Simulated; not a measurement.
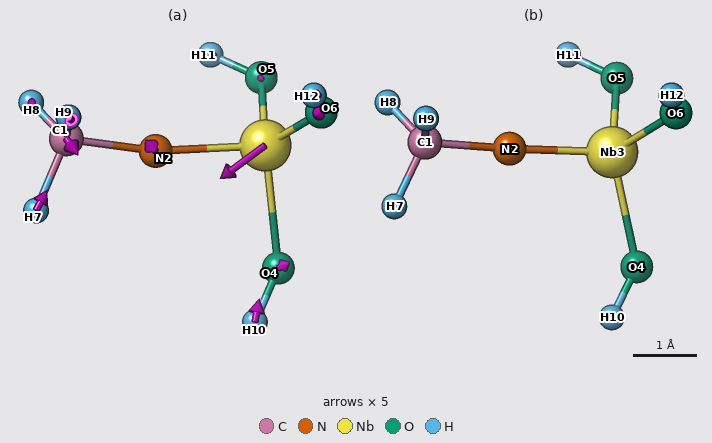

The structure of CH₆NNbO₃ before (left) and after (right) a relaxation, at one scale. The purple arrows give the displacements, magnified 5 times.

The picture is a ball-and-stick view, seen at a tilt.

Computed with an electronic-structure code, RKS r2SCAN50/ANO-RCC-VTZP.

Input
```yaml
crystal:
  periodic: [false, false, false]
  atoms:
    - {symbol: C, position_ang: [-0.450263, -1.987538, 0.521412]}
    - {symbol: N, position_ang: [-0.060952, -0.552444, 0.031172]}
    - {symbol: Nb, position_ang: [0.145823, 1.247241, -0.277685]}
    - {symbol: O, position_ang: [1.976994, 1.137747, -1.246515]}
    - {symbol: O, position_ang: [-1.209982, 1.595780, -1.575328]}
    - {symbol: O, position_ang: [0.056835, 2.077597, 1.080974]}
    - {symbol: H, position_ang: [0.564924, -2.700205, 0.315011]}
    - {symbol: H, position_ang: [-1.230562, -2.359526, 0.101860]}
    - {symbol: H, position_ang: [-0.557605, -2.034016, 1.730961]}
    - {symbol: H, position_ang: [2.801631, 0.550848, -1.090761]}
    - {symbol: H, position_ang: [-1.807848, 0.919760, -1.916836]}
    - {symbol: H, position_ang: [-0.040092, 1.886980, 2.106801]}
basis:
  gaussian: {orbitals: ANO-RCC-VTZP}
hamiltonian: {xc: {name: r2SCAN50}}
relax: {f_tol: 0.0001, max_steps: 2}
```

Command:
```bash
dft run in.yaml --threads 4 --pin off --events-out ev --progress --plain --max-ram 11315MiB
```

Q: What changed between the two?

A: The relaxation stopped without meeting its thresholds, so the last structure isn't shown to be converged. The input was poor on purpose: steps. After 1 geometry step the energy has fallen by 3.922 eV. Largest force component: 17 eV/Å at the start, 4.9 eV/Å at the end. Nb3 moves most after the best rigid fit: 0.19 Å. By element the largest moves are Nb 0.19 Å, H 0.08 Å, C 0.08 Å, N 0.07 Å, O 0.05 Å. Near-neighbour distances that change, for instance: Nb3–O6 1.595 → 1.775 Å, Nb3–O4 2.075 → 1.959 Å, C1–H7 1.257 → 1.145 Å, C1–H8 0.961 → 1.048 Å. Among the angles between lasting bonds that change: N2–Nb3–O4 97.2° → 108.0°, C1–N2–Nb3 168.0° → 175.9°, O5–Nb3–O6 116.4° → 109.2°.

Run time: the run behind this (12 atoms in its input) lasted 32 s of wall time on 4 threads of Intel Xeon 6975P-C. The host was shared, and the program was a development build.
